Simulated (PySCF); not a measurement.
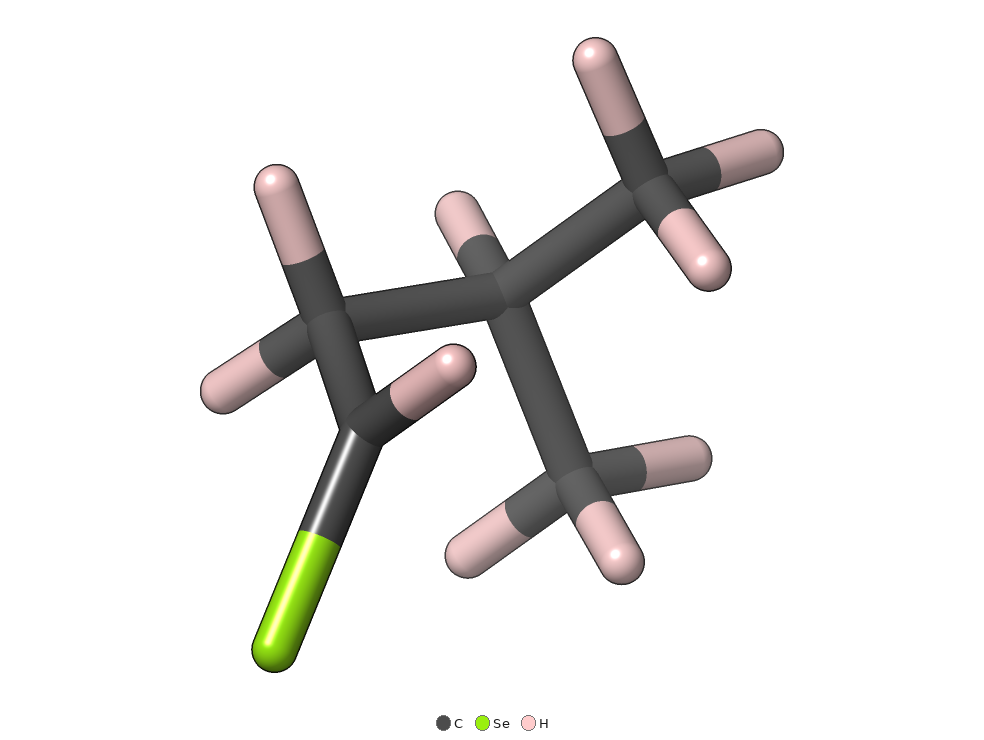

Computed geometry: GFN2-xTB optimisation. No frequency run is at hand to confirm it as a minimum. Method: ωB97X-D/def2-SVPD, gas phase (PySCF 2.14.0). Excitations: vertical, linear response.

Q: Give the LUMO energy (Kohn–Sham orbital) at this level.

A: −0.67 eV.

Q: Give the HOMO energy (Kohn–Sham orbital) at this level.

A: −7.99 eV.

Q: What is the lowest vertical singlet excitation?

A: 2.06 eV.

Q: What is the brightest of the 8 lowest singlets?

A: 5.18 eV.

The geometry is semi-empirical. Around Se such bond lengths and angles can be off by a tenth of an ångström or more and by several degrees, and values that hang on the shape move with them.

Timing: the TDDFT wB97X-D/def2-SVPD run behind this (16 atoms in its input) took 51 s (wall time) on one thread of Arm Neoverse V2, with a peak memory of 0.95 GiB. The host was shared with other jobs, which can slow a run.
